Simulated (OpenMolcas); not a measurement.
# C2H6Al (SMILES [CH3][Al][CH3]): a chain of runs, part 3 of 4

OpenMolcas 26.06.

### Step 5. The energy along one coordinate at SC-NEVPT2(3,3)/ANO-R1 (sfX2C, RICD fitting, pt2 variant SC-NEVPT2) (run 4)

The input, step4.input:

```
* C2H6Al NEVPT2
>>> COPY $CurrDir/step2.RasOrb $Project.RasOrb
>>> ForEach K in (1, 2, 3, 4, 5, 6, 7, 8, 9)
&GATEWAY
Coord=$CurrDir/point$K.xyz
Basis=ANO-R1
Group=NoSym
RICD
&SEWARD
&RASSCF
FileOrb=$Project.RasOrb
Spin=2
Nactel=3 0 0
Inactive=14
Ras2=3
OrbListing=Nothing
OrbAppear=Compact
&CASPT2
SC-NEVPT2
Frozen=7
>>> EndDo
```

Command:

```bash
$ export MOLCAS_MEM=1860
$ pymolcas step4.input > step4.log
```

Log:

```text
--- Start Module: gateway ---

                                              &GATEWAY

                       available to each process: 1.9 GB of memory, 1 thread

++    Symmetry information:
      ---------------------

                    Character Table for C1

                             E
                    a        1  x, y, xy, Rz, z, xz, Ry, yz, Rx, I
--

++    Basis set information:
      ----------------------

      Basis set label: C.ANO-R...3S2P1D.

      Electronic valence basis set:
      ------------------
      Associated Effective Charge   6.000000 au
      Associated Actual Charge      6.000000 au
      Nuclear Model: Finite nucleus - Gaussian distribution
        Gaussian exponent, Xi/bohr**(-2):  6.80775E+08

      Shell  nPrim  nBasis  Cartesian Spherical Contaminant
         s      12       3        X
         p       7       2        X
         d       3       1                 X

      Basis set label: AL.ANO-R...4S3P1D.

      Electronic valence basis set:
      ------------------
      Associated Effective Charge  13.000000 au
      Associated Actual Charge     13.000000 au
      Nuclear Model: Finite nucleus - Gaussian distribution
        Gaussian exponent, Xi/bohr**(-2):  4.43360E+08

      Shell  nPrim  nBasis  Cartesian Spherical Contaminant
         s      16       4        X
         p      11       3        X
         d       7       1                 X

      Basis set label: C.ANO-R...3S2P1D.

      Electronic valence basis set:
      ------------------
      Associated Effective Charge   6.000000 au
      Associated Actual Charge      6.000000 au
      Nuclear Model: Finite nucleus - Gaussian distribution
        Gaussian exponent, Xi/bohr**(-2):  6.80775E+08

      Shell  nPrim  nBasis  Cartesian Spherical Contaminant
         s      12       3        X
         p       7       2        X
         d       3       1                 X

      Basis set label: H.ANO-R...2S1P.

      Electronic valence basis set:
      ------------------
      Associated Effective Charge   1.000000 au
      Associated Actual Charge      1.000000 au
      Nuclear Model: Finite nucleus - Gaussian distribution
        Gaussian exponent, Xi/bohr**(-2):  2.12482E+09

      Shell  nPrim  nBasis  Cartesian Spherical Contaminant
         s       7       2        X
         p       4       1        X
--

++    Molecular structure info:
      -------------------------

                    ************************************************
                    **** Cartesian Coordinates / bohr, angstrom ****
                    ************************************************

     Center  Label                x              y              z                     x              y              z
        1      C1              -1.241263       2.056358      -1.561666             -0.656848       1.088178      -0.826398
        2      AL2              1.381390       1.333202       0.400433              0.731000       0.705500       0.211900
        3      C3               1.657857      -2.100242       1.809980              0.877300      -1.111400       0.957800
[... 5 lines of this table left out ...]
        9      H9               3.304564      -2.400519       3.012979              1.748700      -1.270300       1.594400

                    ***************************************
                    *    InterNuclear Distances / bohr    *
                    ***************************************

               1 C1            2 AL2           3 C3            4 H4            5 H5            6 H6
    1 C1       0.000000
    2 AL2      3.354265        0.000000
    3 C3       6.086889        3.721799        0.000000
    4 H4       2.068509        4.541085        6.045446        0.000000
[... 4 lines of this table left out ...]
    9 H9       7.839367        4.946177        2.061315        8.039853        9.097943        9.077180

               7 H7            8 H8            9 H9
    7 H7       0.000000
    8 H8       3.330196        0.000000
    9 H9       3.348558        3.349579        0.000000

                    *******************************************
                    *    InterNuclear Distances / angstrom    *
                    *******************************************

               1 C1            2 AL2           3 C3            4 H4            5 H5            6 H6
    1 C1       0.000000
    2 AL2      1.775001        0.000000
    3 C3       3.221043        1.969491        0.000000
    4 H4       1.094608        2.403039        3.199112        0.000000
[... 4 lines of this table left out ...]
    9 H9       4.148414        2.617404        1.090801        4.254507        4.814424        4.803437

               7 H7            8 H8            9 H9
    7 H7       0.000000
    8 H8       1.762264        0.000000
    9 H9       1.771981        1.772521        0.000000

                    **************************************
                    *    Valence Bond Angles / degree    *
                    **************************************
                          Atom centers                 Phi
                      4 H4       1 C1       5 H5       108.28
                      4 H4       1 C1       6 H6       108.25
                      5 H5       1 C1       6 H6       106.55
                      7 H7       3 C3       8 H8       106.92
                      7 H7       3 C3       9 H9       108.20
                      8 H8       3 C3       9 H9       108.25
--

            Nuclear Potential Energy             92.33725466 au

--- Stop Module: gateway /rc=_RC_ALL_IS_WELL_ ---

--- Start Module: seward ---

                                              &SEWARD

[... 117 lines left out ...]
                                         RASSCF iterations: Energy and convergence statistics
[... 22 lines left out ...]
      conf/sym  111     Coeff  Weight
[... 24 lines left out ...]
      Final state energy(ies):
[... 99 lines left out ...]
      Spin density orbitals for root   1 are written to the SPDORB.1 file
[... 93 lines left out ...]
      Reference energy:        -321.5922343913
[... 16 lines left out ...]
      Total energy:            -321.9252750944
[... 294 lines left out ...]
      Convergence after 11 iterations
[... 16 lines left out ...]
      Natural orbitals and occupation numbers for root  1
[... 23 lines left out ...]
::    RASSCF root number  1 Total energy:   -321.60994005
[... 110 lines left out ...]
 ###    WARNING: User changed nr of frozen orbitals.                         ###
[... 84 lines left out ...]
      Total energy:            -321.9415469971
[... 15 lines left out ...]
      Reference weight:           0.89048
[... 300 lines left out ...]
      Note: transformation to natural orbitals
[... 13 lines left out ...]
      *                                                    Final results                                                     *
[... 20 lines left out ...]
      Von Neumann Entropy (Root   1) =  0.60556
[... 155 lines left out ...]
      Imaginary shift                            0.00
[... 40 lines left out ...]
      Reference weight:           0.88916
[... 27 lines left out ...]
::    SC-NEVPT2 Root  1     Total energy:   -321.93637789
[... 289 lines left out ...]
      printout of CI-coefficients larger than  0.05 for root  1
[... 15 lines left out ...]
++    Final optimization conditions:
[... 46 lines left out ...]
      Dipole Moment (debye):
[... 144 lines left out ...]
 Compute H0 matrices for state    1
[... 29 lines left out ...]
  FINAL SC-NEVPT2 RESULT:
[... 221 lines left out ...]
      Nuclear repulsion energy =   78.33992346
[... 89 lines left out ...]
      energy=    -321.558980
[... 19 lines left out ...]
      RASSCF energy for state  1                   -321.55897953
[... 110 lines left out ...]
      Natural orbitals for root   1 are written to the RASORB.1 file
[... 92 lines left out ...]
  FINAL PC-NEVPT2 RESULT:
[... 15 lines left out ...]
      Reference energy:        -321.5589795315
[... 287 lines left out ...]
                                         RASSCF iterations: Energy and convergence statistics
[... 22 lines left out ...]
      conf/sym  111     Coeff  Weight
[... 26 lines left out ...]
      Final state energy(ies):
[... 99 lines left out ...]
      Spin density orbitals for root   1 are written to the SPDORB.1 file
[... 93 lines left out ...]
      Reference energy:        -321.5427799902
[... 16 lines left out ...]
      Total energy:            -321.8605406170
[... 294 lines left out ...]
      Convergence after 12 iterations
[... 16 lines left out ...]
      Natural orbitals and occupation numbers for root  1
[... 23 lines left out ...]
::    RASSCF root number  1 Total energy:   -321.54237177
[... 110 lines left out ...]
 ###    WARNING: User changed nr of frozen orbitals.                         ###
[... 84 lines left out ...]
      Total energy:            -321.8562306191
[... 15 lines left out ...]
      Reference weight:           0.89452
[... 300 lines left out ...]
      Note: transformation to natural orbitals
[... 12 lines left out ...]
      *                                                    Final results                                                     *
[... 20 lines left out ...]
      Von Neumann Entropy (Root   1) =  0.68666
[... 155 lines left out ...]
      Imaginary shift                            0.00
[... 40 lines left out ...]
      Reference weight:           0.89497
[... 27 lines left out ...]
::    SC-NEVPT2 Root  1     Total energy:   -321.85570404
[... 289 lines left out ...]
      printout of CI-coefficients larger than  0.05 for root  1
[... 12 lines left out ...]
++    Final optimization conditions:
[... 46 lines left out ...]
      Dipole Moment (debye):
[... 8 lines left out ...]
                  YZ=  2.4585E+00              ZZ=  3.2973E+00
--

      Mulliken spin population analysis for root number:  1
      ---------------------------------------------------

++    Molecular charges:
      ------------------

      Mulliken spin population per centre
      ---------------------------

                C1      AL2     C3      H4      H5      H6      H7      H8      H9
      Total    0.9595  0.0007  0.0000  0.0135  0.0131  0.0131  0.0000  0.0000  0.0000

      Total electronic spin=    1.000000
--

      LoProp population analysis for root number:  1
      -----------------------------------------------

++    LoProp analysis:
      ----------------

++    Static properties:
      ------------------

      LoProp Charges per center

                   C1       AL2      C3       H4       H5       H6       H7       H8       H9
      Nuclear      6.0000  13.0000   6.0000   1.0000   1.0000   1.0000   1.0000   1.0000   1.0000
      Electronic  -6.7258 -12.6093  -7.0436  -0.7586  -0.7576  -0.7577  -0.7845  -0.7844  -0.7785

      Total       -0.7258   0.3907  -1.0436   0.2414   0.2424   0.2423   0.2155   0.2156   0.2215
--

      Natural Bond Order analysis for root number:  1

++    Natural Bond Order analysis
      ---------------------------
      Based on LoProp computed density
      -------------------------------------------------------------------------------------
      Atom A       Atom B       Bond Order
        AL2          C3             0.778
      -------------------------------------------------------------------------------------
      NBO located      1.556 electrons involved in    1 bonds.
      NBO located      0.997 non-bonded electrons on atom C1
      NBO located      0.996 non-bonded electrons on atom AL2
      NBO located      1.003 non-bonded electrons on atom AL2
      NBO located      0.999 non-bonded electrons on atom AL2
      NBO located      1.000 non-bonded electrons on atom AL2
      NBO located      1.000 non-bonded electrons on atom AL2
      NBO located      0.995 non-bonded electrons on atom C3
      The remaining    9.360 electrons are to be considered as diffuse
--

--

      Average orbitals are written to the RASORB file
      Natural orbitals for root   1 are written to the RASORB.1 file
      Spin density orbitals for root   1 are written to the SPDORB.1 file

--- Stop Module: rasscf /rc=_RC_ALL_IS_WELL_ ---
--- Module rasscf spent 1 second ---

--- Start Module: caspt2 ---

                                              &CASPT2

                       available to each process: 1.9 GB of memory, 1 thread

 ###############################################################################
 ###    WARNING: User changed nr of frozen orbitals.                         ###
 ###############################################################################

++    Wave function specifications:
      -----------------------------

      Number of closed shell electrons          14
      Number of electrons in active shells       3
      Max number of holes in RAS1 space          0
      Max number of electrons in RAS3 space      0
      Number of inactive orbitals                7
      Number of active orbitals                  3
      Number of secondary orbitals              59
      Spin quantum number                      0.5
      State symmetry                             1
      Number of CSFs                             8
      Number of CASSCF root(s) available         1
      NEVPT2 state passed to geometry opt.       1
      A file JOBMIX will be created
      This is a CASSCF or RASSCF reference function
--

++    Orbital specifications:
      -----------------------

      Symmetry species                           1
                                                 a
      Frozen orbitals                            7
      Inactive orbitals                          7
      Active orbitals                            3
      Secondary orbitals                        59
      Deleted orbitals                           0
      Number of basis functions                 76
--

++    NEVPT2 specifications:
      ----------------------

      Type of calculation                        SS-NEVPT2
      Internal contraction for energies          partially and strongly contracted
                                                 (PC-NEVPT2 and SC-NEVPT2)
      Denominator threshold for SC-NEVPT2        1.00E-09
      Fock operator                              state-specific
      0th-order Hamiltonian                      DYALL
      IPEA shift                                 0.00
      Real shift                                 0.00
      Imaginary shift                            0.00
      The input orbitals will be transformed to quasi-canonical
--

--------------------------------------------------------------------------------
 Estimated memory requirements:
  POLY3 :                   250248
  RHS:                      368164
  SIGMA :                   398680
  PRPCTL:                        0
 Available workspace:    232486298

++ NEVPT2 computation for group   1

********************************************************************************
 Multi-State initialization phase begins for group   1
--------------------------------------------------------------------------------
********************************************************************************
 Compute H0 matrices for state    1
--------------------------------------------------------------------------------
--------------------------------------------------------------------------------
 H0 matrices have been computed.

********************************************************************************
  NEVPT2 EQUATION SOLUTION
--------------------------------------------------------------------------------

  Total nr of NEVPT2 parameters:
   Before reduction:      192465
   After  reduction:      185057

 Variance of |WF0>:       0.9577475122
-----------------------------------------------------------------------------------------------------------------------------

  FINAL PC-NEVPT2 RESULT:

      Reference energy:        -321.5429990508
      E2 (Non-variational):      -0.3124092075
      E2 (Variational):          -0.3124092075
      Total energy:            -321.8554082582
      Residual norm:              0.0000000000
      Reference weight:           0.89509

      Contributions to the PC-NEVPT2 correlation energy
      Active & Virtual Only:         -0.0053905457
      One Inactive Excited:          -0.0401204634
      Two Inactive Excited:          -0.2668981983

  FINAL SC-NEVPT2 RESULT:

      Reference energy:        -321.5429990508
      E2 (Non-variational):      -0.3124060295
      E2 (Variational):          -0.3124060295
      Total energy:            -321.8554050802
      Residual norm:              0.0000000000
      Reference weight:           0.89510

      Contributions to the SC-NEVPT2 correlation energy
      Active & Virtual only:         -0.0053904956
      One Inactive Excited:          -0.0401174541
      Two Inactive Excited:          -0.2668980797

   (Skip denominator check etc. with SC-NEVPT2 wavefunction)

   (Skipping property calculation,
    use PROP keyword to activate)
--

  Total SC-NEVPT2 energies:
::    SC-NEVPT2 Root  1     Total energy:   -321.85540508

  A NEW JOBIPH FILE NAMED 'JOBMIX' IS PREPARED.
********************************************************************************
--- Stop Module: caspt2 /rc=_RC_ALL_IS_WELL_ ---

>>> END FOREACH

.##################.
.# Happy landing! #.
.##################.

    Timing: Wall=49.41 User=42.89 System=6.37
```

It took 50 s on 1 thread of Arm Neoverse V1, shared host; peak memory 0.084 GiB.

The scan, from its lowest point:

```csv
Al2–C1 (Å),energy (kJ/mol)
1.775,41.6
1.972,0.0
2.169,12.5
2.465,69.3
2.859,152.0
3.352,211.6
3.944,223.0
4.732,224.3
5.915,225.1
```

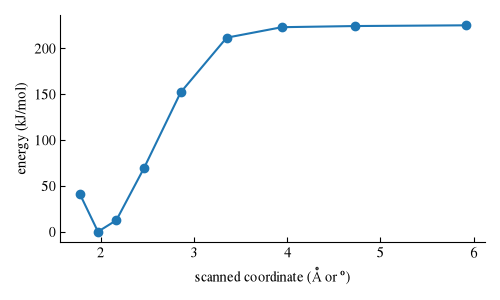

Energy along the scan.

(Part 3 of 4 ends here.)
